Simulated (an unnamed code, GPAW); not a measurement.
# Dielectric function and optical constants of BaCd2N2 (model structure)

Aim: the dielectric function of BaCd2N2 (model structure), and the optical constants that follow from it. The cell was made here by substitution or stacking, whether or not such a phase is known. It was built so: All Mg replaced by Cd and P replaced by N in the P-3m1 structure of BaMg2P2. The cell is first relaxed with the unnamed code.

Calculated with GPAW 26.7.0; DFT, LDA, plane-wave PAW (GPAW data sets), scalar-relativistic, RPA, optical limit.

## 1. The structure

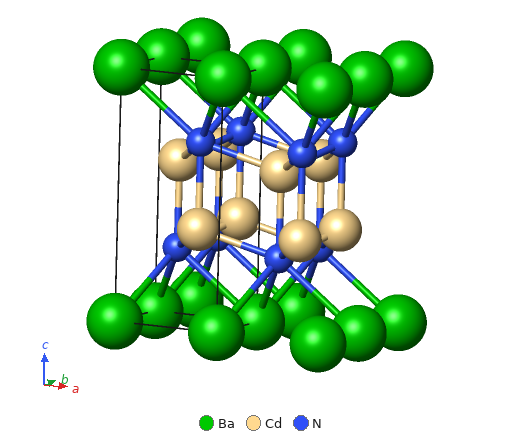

Start, viewed slightly off an axis; barium green, cadmium orange, nitrogen blue. 2×2×1 cells are drawn. Bonds to atoms that aren't drawn are left out. Some periodic images of atoms are drawn too.

## 2. Relaxation

Spectra hang on bond lengths, so the cell is first brought to its minimum.

This step: DFT, LDA, plane-wave PAW, default files, scalar-relativistic, relaxation (unnamed code).

File input.yaml:

```yaml
crystal:
  lattice:
    - [4.00883108, 0.0, 0.0]
    - [-2.00441554, 3.47174956, 0.0]
    - [0.0, 0.0, 6.9895194]
  atoms:
    - { symbol: Ba, position: [0.0, 0.0, 0.0] }
    - { symbol: Cd, position: [0.33333333, 0.66666667, 0.62186273] }
    - { symbol: Cd, position: [0.66666667, 0.33333333, 0.37813727] }
    - { symbol: "N", position: [0.33333333, 0.66666667, 0.27875147] }
    - { symbol: "N", position: [0.66666667, 0.33333333, 0.72124853] }
kpoints:
  mp_grid: { grid: [7, 7, 3] }
scf:
  occupations: { method: fermi_dirac, width: 0.05 }
hamiltonian:
  xc: lda
output:
  forces: true
  stress: true
relax:
  f_tol: 0.02
  max_steps: 50
  cell: {}
```

Started as:

```
$ dft run input.yaml --threads 1 --pin off --max-ram 4096MiB --backend cpu --events-out ev --progress --plain --runs-dir out
```

Numbers of over 12 decimals in the logs are rounded to 6 here.

The log of the run:

```text
Engine: dft, aarch64-unknown-linux-gnu
Pseudopotentials: kind: paw
Pseudopotential: Ba, paw, valence charge 10, recommended cutoff 420 eV (normal), Ba.paw
Pseudopotential: Cd, paw, valence charge 20, recommended cutoff 420 eV (normal), Cd.paw
Pseudopotential: N, paw, valence charge 5, recommended cutoff 420 eV (normal), N.paw
Functional definition: SPW92
  exchange = slater_x
  correlation = pw_c
Crystal: 5 atoms, lattice volume = 97.278 Å³
Basis set: ecut = 420 eV, 1919 PW (Γ)
Bands: 36, of which v1, the nominal top of the filled ones, is band 30 counted from 1 (29 counted from 0)
Symmetry: 12 space group operations
Space group: P-3m1 (ITA 164), of the structure as read, at distance tolerance 4.6e-5 Å
k-points: 20 of 147
Non-local potential: Ba, projectors of the file, l = 0: 3, l = 1: 2, l = 2: 2, l = 3: 2
Non-local potential: Cd, projectors of the file, l = 0: 3, l = 1: 2, l = 2: 2, l = 3: 1
Non-local potential: N, projectors of the file, l = 0: 2, l = 1: 2, l = 2: 1
PAW form: soft (Blöchl's): semilocal exchange-correlation on the pseudo side does not see the compensation charge
PAW frozen core: Ba, regenerated for the run's functional, and the local potential with it (the file was generated under x = pbe(κ = 0.804, μ = 0.219515), c = pbe(β = 0.066725))
PAW frozen core: Cd, regenerated for the run's functional, and the local potential with it (the file was generated under x = pbe(κ = 0.804, μ = 0.219515), c = pbe(β = 0.066725))
PAW frozen core: N, regenerated for the run's functional, and the local potential with it (the file was generated under x = pbe(κ = 0.804, μ = 0.219515), c = pbe(β = 0.066725))
PAW one-centre angular grid: Ba, 194 points (default); XC on 64 Gauss nodes
PAW one-centre angular grid: Cd, 590 points (default); XC on 64 Gauss nodes
PAW one-centre angular grid: N, 110 points (default); XC on 64 Gauss nodes
Initial density: superposition of atomic densities (neutral atoms: chi_scale 0, normalization atom), corrected by the library's trained network
Initial wavefunctions: pseudopotential atomic-orbital guess
Functional: x = slater, c = lda
SCF iter   1: F=—  HF=-22762.741134 eV  |F-HF|=—  |Δ(HF+E_count)|=         —  Δρ=1.33e-2  dr2=2.09e-1  ethr=1.77e-3  ⟨swp⟩=7.8  Hψ=3247  notcnv=0
preconditioner: auto → Resta (q_TF=auto, 2.517 Å⁻¹)  ε∞=6.1  [insulator: Δε(μ)=0.715 eV  Ē_g=10.799 eV  σ=0.050 eV  W_gap=0.66  n_scr=22 (ndim 8)  ℏωp=24.4 eV  f_vac=0.017  D(μ)=0.20/eV (n_scr^D=0)  ε∞_Penn≈6.1]
SCF iter   2: F=—  HF=-22762.693678 eV  |F-HF|=—  |Δ(HF+E_count)|=   4.75e-2  Δρ=4.44e-3  dr2=1.54e-2  ethr=3.49e-4  ⟨swp⟩=2.4  Hψ=1500  notcnv=0  defer=25
SCF iter   3: F=—  HF=-22762.690265 eV  |F-HF|=—  |Δ(HF+E_count)|=   3.41e-3  Δρ=1.89e-3  dr2=4.09e-3  ethr=2.57e-5  ⟨swp⟩=2.0  Hψ=1028  notcnv=0  defer=25
SCF iter   4: F=—  HF=-22762.689404 eV  |F-HF|=—  |Δ(HF+E_count)|=   8.62e-4  Δρ=1.03e-3  dr2=1.09e-3  ethr=6.81e-6  ⟨swp⟩=2.0  Hψ=950  notcnv=0  defer=25
SCF iter   5: F=—  HF=-22762.689070 eV  |F-HF|=—  |Δ(HF+E_count)|=   3.34e-4  Δρ=2.33e-4  dr2=8.35e-5  ethr=1.82e-6  ⟨swp⟩=2.0  Hψ=1133  notcnv=0  defer=25
SCF iter   6: F=—  HF=-22762.689060 eV  |F-HF|=—  |Δ(HF+E_count)|=   9.62e-6  Δρ=4.83e-5  dr2=3.18e-6  ethr=1.39e-7  ⟨swp⟩=2.2  Hψ=1077  notcnv=0  defer=25
SCF iter   7: F=-22762.689060 eV  HF=-22762.689060 eV  |F-HF|=8.16e-9  |Δ(HF+E_count)|=   2.00e-7  Δρ=7.33e-6  dr2=7.76e-8  ethr=1.67e-10  ⟨swp⟩=4.4  Hψ=3440  notcnv=0
SCF 1 converged in 7 iterations: F = -22762.689060 eV  dr2 = 7.76e-8
  greatest PAW one-centre occupation: 1.000 electrons in one spin orbital (limit 2), on the Cd atom at site 2 (counted from 0), in its partial waves of l = 0
relax step   1: F+E_penalty+E_count = -22762.68906000 eV  Δ(F+E_penalty+E_count) = +0.000e0 eV  max|allowed force component| = 4.078e-1 eV/Å  Δτ_max = 0.0000 Å  P = -9.510 GPa  Ω = 97.278 Å³  (7 SCF iters, dr2 threshold 1.00e-7 eV, accepted)
Crystal: 5 atoms, lattice volume = 86.244 Å³
Basis set: ecut = 420 eV, 1691 PW (Γ)
Initial density: handed on by an earlier stage of this run
Initial wavefunctions: those handed on with the density
iter 1 solved again at ethr=7.06e-4 eV; its pass at ethr=3.10e-3 eV (dr2=4.23e-1 eV) is discarded
SCF iter   1: F=—  HF=-22763.308680 eV  |F-HF|=—  |Δ(HF+E_count)|=         —  Δρ=9.65e-3  dr2=4.25e-1  ethr=7.06e-4  ⟨swp⟩=1.2  Hψ=4312  notcnv=0
preconditioner: auto → Resta (q_TF=auto, 2.568 Å⁻¹)  ε∞=6.4  [insulator: Δε(μ)=1.043 eV  Ē_g=11.140 eV  σ=0.050 eV  W_gap=0.63  n_scr=22 (ndim 8)  ℏωp=25.9 eV  f_vac=0.004  D(μ)=0.20/eV (n_scr^D=0)  ε∞_Penn≈6.4]
SCF iter   2: F=—  HF=-22763.232279 eV  |F-HF|=—  |Δ(HF+E_count)|=   7.64e-2  Δρ=4.44e-3  dr2=1.06e-1  ethr=7.06e-4  ⟨swp⟩=3.0  Hψ=1309  notcnv=0
SCF iter   3: F=—  HF=-22763.206121 eV  |F-HF|=—  |Δ(HF+E_count)|=   2.62e-2  Δρ=1.18e-3  dr2=2.45e-3  ethr=1.76e-4  ⟨swp⟩=3.0  Hψ=1409  notcnv=0  defer=28
SCF iter   4: F=—  HF=-22763.205407 eV  |F-HF|=—  |Δ(HF+E_count)|=   7.15e-4  Δρ=4.90e-4  dr2=2.51e-4  ethr=4.08e-6  ⟨swp⟩=2.0  Hψ=1148  notcnv=0  defer=28
SCF iter   5: F=—  HF=-22763.205354 eV  |F-HF|=—  |Δ(HF+E_count)|=   5.30e-5  Δρ=1.40e-4  dr2=1.65e-5  ethr=4.18e-7  ⟨swp⟩=2.0  Hψ=1243  notcnv=0  defer=28
SCF iter   6: F=—  HF=-22763.205353 eV  |F-HF|=—  |Δ(HF+E_count)|=   9.84e-7  Δρ=3.43e-5  dr2=1.16e-6  ethr=2.75e-8  ⟨swp⟩=2.0  Hψ=1260  notcnv=0  defer=28
SCF iter   7: F=-22763.205352 eV  HF=-22763.205353 eV  |F-HF|=1.18e-7  |Δ(HF+E_count)|=   6.22e-8  Δρ=1.40e-5  dr2=1.71e-7  ethr=8.33e-10  ⟨swp⟩=5.5  Hψ=2774  notcnv=0
SCF 2 converged in 7 iterations: F = -22763.205352 eV  dr2 = 1.71e-7
relax step   2: F+E_penalty+E_count = -22763.20535244 eV  Δ(F+E_penalty+E_count) = -5.163e-1 eV  max|allowed force component| = 3.722e-1 eV/Å  Δτ_max = 0.0927 Å  P = -1.758 GPa  Ω = 86.244 Å³  energy of the carried Pulay correction = +1.889e-2 eV  (7 SCF iters, dr2 threshold 5.00e-7 eV, accepted)
Crystal: 5 atoms, lattice volume = 83.494 Å³
Basis set: ecut = 420 eV, 1631 PW (Γ)
iter 1 solved again at ethr=6.05e-5 eV; its pass at ethr=3.10e-3 eV (dr2=3.63e-2 eV) is discarded
SCF iter   1: F=—  HF=-22763.252269 eV  |F-HF|=—  |Δ(HF+E_count)|=         —  Δρ=3.28e-3  dr2=3.69e-2  ethr=6.05e-5  ⟨swp⟩=1.9  Hψ=3819  notcnv=0
preconditioner: auto → Kerker (q_TF=auto, 2.582 Å⁻¹)  [metal: Δε(μ)=0.067 eV  Ē_g=12.286 eV  σ=0.050 eV  W_gap=0.30  n_scr=22 (ndim 8)  ℏωp=27.0 eV  f_vac=0.005  D(μ)=0.18/eV (n_scr^D=0)]
SCF iter   2: F=—  HF=-22763.248026 eV  |F-HF|=—  |Δ(HF+E_count)|=   4.24e-3  Δρ=1.94e-3  dr2=1.93e-2  ethr=6.05e-5  ⟨swp⟩=1.5  Hψ=730  notcnv=0
preconditioner: auto → Resta (q_TF=auto, 2.582 Å⁻¹)  ε∞=5.8  [insulator: Δε(μ)=1.062 eV  Ē_g=12.306 eV  σ=0.050 eV  W_gap=0.51  n_scr=22 (ndim 8)  ℏωp=27.0 eV  f_vac=0.005  D(μ)=0.18/eV (n_scr^D=0)  ε∞_Penn≈5.8]
SCF iter   3: F=—  HF=-22763.243491 eV  |F-HF|=—  |Δ(HF+E_count)|=   4.53e-3  Δρ=4.58e-4  dr2=4.91e-4  ethr=3.22e-5  ⟨swp⟩=2.1  Hψ=956  notcnv=0
SCF iter   4: F=—  HF=-22763.243386 eV  |F-HF|=—  |Δ(HF+E_count)|=   1.05e-4  Δρ=2.37e-4  dr2=5.36e-5  ethr=8.19e-7  ⟨swp⟩=2.1  Hψ=1225  notcnv=0
SCF iter   5: F=—  HF=-22763.243370 eV  |F-HF|=—  |Δ(HF+E_count)|=   1.56e-5  Δρ=7.30e-5  dr2=5.27e-6  ethr=8.93e-8  ⟨swp⟩=2.1  Hψ=1297  notcnv=0
SCF iter   6: F=-22763.243369 eV  HF=-22763.243369 eV  |F-HF|=2.83e-8  |Δ(HF+E_count)|=   8.02e-7  Δρ=1.47e-5  dr2=2.46e-7  ethr=8.33e-10  ⟨swp⟩=4.0  Hψ=3343  notcnv=0
SCF 3 converged in 6 iterations: F = -22763.243369 eV  dr2 = 2.46e-7
relax step   3: F+E_penalty+E_count = -22763.24336944 eV  Δ(F+E_penalty+E_count) = -3.802e-2 eV  max|allowed force component| = 1.220e-1 eV/Å  Δτ_max = 0.0352 Å  P = +1.046 GPa  Ω = 83.494 Å³  energy of the carried Pulay correction = +2.396e-2 eV  (6 SCF iters, dr2 threshold 5.00e-7 eV, accepted)
[...]
relax step   4: F+E_penalty+E_count = -22763.25010928 eV  Δ(F+E_penalty+E_count) = -6.740e-3 eV  max|allowed force component| = 2.872e-2 eV/Å  Δτ_max = 0.0102 Å  P = +0.202 GPa  Ω = 84.094 Å³  energy of the carried Pulay correction = +2.284e-2 eV  (6 SCF iters, dr2 threshold 5.00e-7 eV, accepted)
[...]
relax step   5: F+E_penalty+E_count = -22763.25091150 eV  Δ(F+E_penalty+E_count) = -8.022e-4 eV  max|allowed force component| = 1.817e-2 eV/Å  Δτ_max = 0.0021 Å  P = +0.078 GPa  Ω = 84.169 Å³  energy of the carried Pulay correction = +2.270e-2 eV  (6 SCF iters, dr2 threshold 5.00e-7 eV, accepted)
[...]
relax step   6: F+E_penalty+E_count = -22763.25087852 eV  Δ(F+E_penalty+E_count) = +3.299e-5 eV  max|allowed force component| = 1.016e-3 eV/Å  Δτ_max = 0.0018 Å  P = +0.004 GPa  Ω = 84.230 Å³  energy of the carried Pulay correction = +2.259e-2 eV  (6 SCF iters, dr2 threshold 3.66e-8 eV, accepted)
[...]
relax step   7: F+E_penalty+E_count = -22763.23829297 eV  Δ(F+E_penalty+E_count) = +1.259e-2 eV  max|allowed force component| = 2.152e-3 eV/Å  Δτ_max = 0.0000 Å  P = -0.216 GPa  Ω = 84.230 Å³  stress off target by 2.19e-1 GPa  SCF on the basis re-selected at this cell (its energy is not comparable with the rows above)  (6 SCF iters)
[...]
relax step   8: F+E_penalty+E_count = -22763.23874253 eV  Δ(F+E_penalty+E_count) = -4.496e-4 eV  max|allowed force component| = 8.824e-4 eV/Å  Δτ_max = 0.0008 Å  P = +0.003 GPa  Ω = 84.053 Å³  energy of the carried Pulay correction = +3.287e-4 eV  (6 SCF iters, dr2 threshold 1.19e-7 eV, accepted)
iter 1 solved again at ethr=5.42e-7 eV; its pass at ethr=3.10e-3 eV (dr2=3.25e-4 eV) is discarded
SCF iter   1: F=—  HF=-22763.238512 eV  |F-HF|=—  |Δ(HF+E_count)|=         —  Δρ=7.58e-6  dr2=8.35e-9  ethr=5.42e-7  ⟨swp⟩=3.6  Hψ=4925  notcnv=0
eigensolver tolerance schedule: the retry pair's looser diagonalisation over-reported the residual by 38949.19 of it (diagonalisation noise at an unbounded share of the residual, at the tolerance the schedule requests for it); recorded, not acted on — ethr = c·dr2/N_el stays at c = 1.0e-1
preconditioner: auto → Resta (q_TF=auto, 2.579 Å⁻¹)  ε∞=5.8  [insulator: Δε(μ)=1.047 eV  Ē_g=12.292 eV  σ=0.050 eV  W_gap=0.55  n_scr=22 (ndim 8)  ℏωp=26.9 eV  f_vac=0.007  D(μ)=0.19/eV (n_scr^D=0)  ε∞_Penn≈5.8]
SCF iter   2: F=—  HF=-22763.238510 eV  |F-HF|=—  |Δ(HF+E_count)|=   1.61e-6  Δρ=3.75e-6  dr2=1.69e-9  ethr=1.39e-11  ⟨swp⟩=4.1  Hψ=2151  notcnv=0
SCF iter   3: F=—  HF=-22763.238510 eV  |F-HF|=—  |Δ(HF+E_count)|=   1.26e-9  Δρ=7.40e-7  dr2=2.21e-10  ethr=2.82e-12  ⟨swp⟩=2.0  Hψ=1255  notcnv=0
iter 4 did not close the SCF: its close was put off for the readings that it lacked (scf_convergence_deferred on its scf_iter line)
SCF iter   4: F=-22763.238510 eV  HF=-22763.238510 eV  |F-HF|=0.00e0  |Δ(HF+E_count)|=  2.18e-11  Δρ=2.00e-7  dr2=2.07e-11  ethr=1.00e-12  ⟨swp⟩=1.6  Hψ=742  notcnv=0
iter 5 did not close the SCF: its close was put off for the readings that it lacked (scf_convergence_deferred on its scf_iter line)
SCF iter   5: F=-22763.238510 eV  HF=-22763.238510 eV  |F-HF|=3.64e-12  |Δ(HF+E_count)|=  3.64e-12  Δρ=3.46e-8  dr2=1.59e-12  ethr=1.00e-12  ⟨swp⟩=1.1  Hψ=723  notcnv=0
iter 6 did not close the SCF: its close was put off for the readings that it lacked (scf_convergence_deferred on its scf_iter line)
SCF iter   6: F=-22763.238510 eV  HF=-22763.238510 eV  |F-HF|=3.64e-12  |Δ(HF+E_count)|=  3.64e-12  Δρ=5.49e-9  dr2=2.74e-14  ethr=1.00e-12  ⟨swp⟩=1.2  Hψ=725  notcnv=0
iter 7 did not close the SCF: its close was put off for the readings that it lacked (scf_convergence_deferred on its scf_iter line)
SCF iter   7: F=-22763.238510 eV  HF=-22763.238510 eV  |F-HF|=7.28e-12  |Δ(HF+E_count)|=  7.28e-12  Δρ=2.26e-9  dr2=7.63e-15  ethr=1.00e-12  ⟨swp⟩=1.4  Hψ=728  notcnv=0
SCF iter   8: F=-22763.238510 eV  HF=-22763.238510 eV  |F-HF|=0.00e0  |Δ(HF+E_count)|=  3.64e-12  Δρ=9.17e-10  dr2=1.22e-15  ethr=1.00e-12  ⟨swp⟩=3.7  Hψ=1864  notcnv=0
SCF 9 converged in 8 iterations: F = -22763.238510 eV  dr2 = 1.22e-15
relax step   9: F+E_penalty+E_count = -22763.23851005 eV  Δ(F+E_penalty+E_count) = +2.325e-4 eV  max|allowed force component| = 9.027e-4 eV/Å  Δτ_max = 0.0000 Å  P = -0.000 GPa  Ω = 84.053 Å³  stress off target by 6.79e-4 GPa  SCF on the basis re-selected at this cell (its energy is not comparable with the rows above)  (8 SCF iters)
basis re-selected at this cell: Δ(F+E_penalty+E_count) = +2.325e-4 eV, ΔP = -0.003 GPa vs the last step (what re-selecting the basis moved, of the pressure what is left beyond the Pulay correction that the steps carried, after the strain that the cell walked since its last selection, with what the two solves' SCF thresholds leave and, on support functions, any second-order correction that the steps lacked; it is no m [...]
SCF converged after 8 iterations
Free energy (F): -22763.238510 eV
Harris-Foulkes:  -22763.238510 eV  (|F-HF|=0.00e0)
Internal energy: -22763.236942 eV  (E = F + TS)
E sigma→0 (E₀):  -22763.237726 eV
Entropy (-TS):   -0.001568 eV (-0.314 meV/atom)
Fermi energy:    12.538655 eV
--- Per-component energies (eV) ---
  E_band       = -761.182297
  E_kinetic    = 1437.086832
  E_local      = -7945.822120  (includes V_loc(G=0)·N_el)
  E_nonlocal   = 236.171636
  E_hartree    = 3701.430825
  E_xc         = -638.941866
  E_vxc        = -733.317613  (∫ρ·V_xc dr)
  E_paw        = -13186.265784  (= ΣΔE_a)
  E_vpaw       = -1158.162872  (= ΣTr[D̂ρ^β])
  E_aug_tail   = 0.000187  (compensation charges beyond the density's cutoff)
  E_ewald      = -6368.872394
  E_core_change = 1.975741  (= ΣΔE_core)
  E_smearing   = -0.001568  (= −TS)
  E_closure    = -0.000000  (closes the sum)
  Σ components = -22763.238510   (vs F -22763.238510, Δ=0.00e0)
--- Forces (eV/Å), atoms counted from 1 ---
  atom   1  Ba    -0.00000000     0.00000000     0.00000000
  atom   2  Cd     0.00000000    -0.00000000    -0.00022094
  atom   3  Cd     0.00000000     0.00000000     0.00022094
  atom   4  N      0.00000000    -0.00000000    -0.00090266
  atom   5  N      0.00000000     0.00000000     0.00090266
  max |Σ_I F_I| component: 9.25e-18 eV/Å
--- Stress (GPa, compression-positive) ---
       -0.000285       0.000000       0.000000
        0.000000      -0.000285       0.000000
        0.000000       0.000000      -0.000679
  P = ⅓ Tr σ = -0.0004 GPa (-0.004 kbar)
--- Relaxed structure (7 steps of the walk, 7 accepted, 2 SCFs on fresh bases) ---
  F+E_penalty+E_count = -22763.23851005 eV   max|allowed force component| = 9.027e-4 eV/Å   (the final SCF, on the basis selected at the relaxed cell)
  cell:  # Å, volume = 84.0526 Å³
    - [3.802328, 0, -4.679961377215659e-17]
    - [-1.901164, 3.292912, 2.3399806886078297e-17]
    - [-8.159655560397648e-17, 0, 6.713073]
  atoms:
    - { symbol: Ba, position: [0, 0, -2.6059869721166343e-19] }
    - { symbol: Cd, position: [0.333333, 0.666667, 0.634788] }
    - { symbol: Cd, position: [0.666667, 0.333333, 0.365212] }
    - { symbol: N, position: [0.333333, 0.666667, 0.261948] }
    - { symbol: N, position: [0.666667, 0.333333, 0.738052] }
```

It took 28 s on 1 thread of Arm Neoverse V2, shared host; peak memory 0.38 GiB.

Relaxation path:

```tsv
step	energy less that of the first step (eV)	largest force component (eV/Å)	pressure (GPa)	volume (Å³)
1	0.0000	0.4078	-9.51	97.28
2	-0.5163	0.3722	-1.76	86.24
3	-0.5543	0.1220	1.05	83.49
4	-0.5610	0.0287	0.20	84.09
5	-0.5619	0.0182	0.08	84.17
6	-0.5618	0.0010	0.00	84.23
7*	-0.5492	0.0022	-0.22	84.23
8	-0.5497	0.0009	0.00	84.05
9*	-0.5494	0.0009	0.00	84.05
```

Relaxation steps marked * repeat the geometry before them on a plane-wave basis chosen anew for their cell, so energy and pressure can jump there.

Forces are held to the 12 operations that the run works with; a distortion that breaks them can't arise in this run.

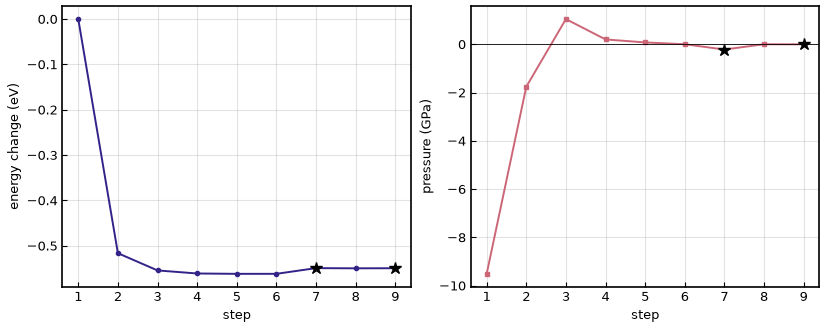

Energy and pressure along the relaxation. Stars mark steps on a basis chosen anew.

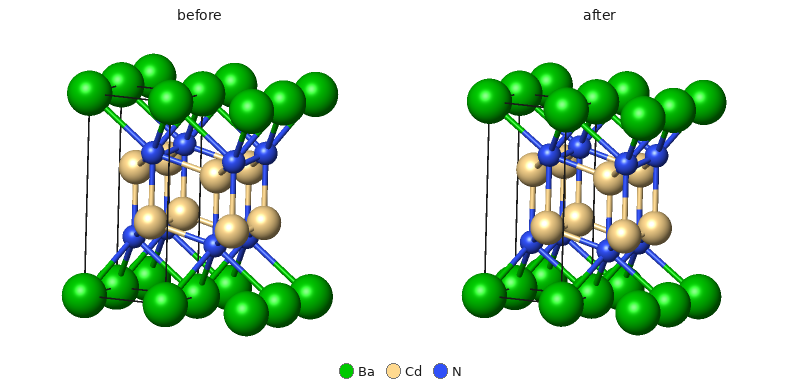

Before and after, at one scale. Bonds to atoms that aren't drawn are left out.

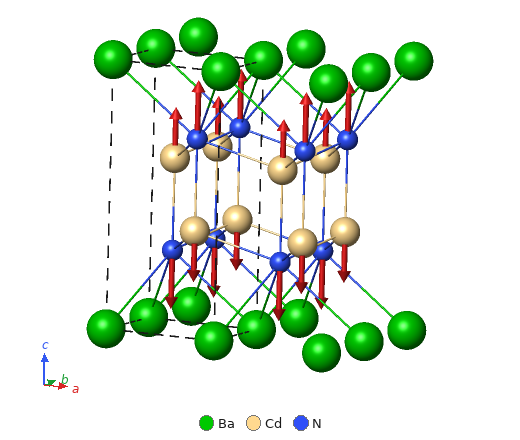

Displacements in the relaxation, exaggerated, measured against the changing cell; the longest in the cell stands for 0.11 Å. Bonds to atoms that aren't drawn are left out. 2×2×1 cells are drawn. Some periodic images of atoms are drawn too.

```tsv
conventional cell, symmetrised	before	after	change
a (Å)	4.009	3.802	-5.2 %
b (Å)	4.009	3.802	-5.2 %
c (Å)	6.990	6.713	-4.0 %
volume (Å³/atom)	19.46	16.81	-13.6 %
```

The atoms that moved most (Å, as changes of fractional coordinates times the final cell):

```tsv
atom	dx	dy	dz	length
N5	0.000	0.000	0.113	0.113
N4	0.000	0.000	-0.113	0.113
Cd2	0.000	0.000	0.087	0.087
Cd3	0.000	0.000	-0.087	0.087
```

The relaxed structure:

```xyz
5
Lattice="3.8023 0.0000 0.0000 -1.9012 3.2929 0.0000 0.0000 0.0000 6.7131" Properties=species:S:1:pos:R:3 pbc="T T T"
Ba    0.0000    0.0000    0.0000
Cd    0.0000    2.1953    4.2614
Cd    1.9012    1.0976    2.4517
N     0.0000    2.1953    1.7585
N     1.9012    1.0976    4.9546
```

The relaxation ends with a largest force component of 9.0e-4 eV/Å and a pressure of 0.00 GPa.

[end of part 1 of 2]

[Machine, clock and banner lines and Python warnings are left out of the logs.]

[Logs are printed without paths, hosts, clocks, repeated set-up lines and the standing remarks that a program may print on its own settings, such as how far it seeks lower states.]

[Hosts, paths, dates, database ids (printed as entryN), source tags and the programs' standing remarks are cut or masked in the printed files.]
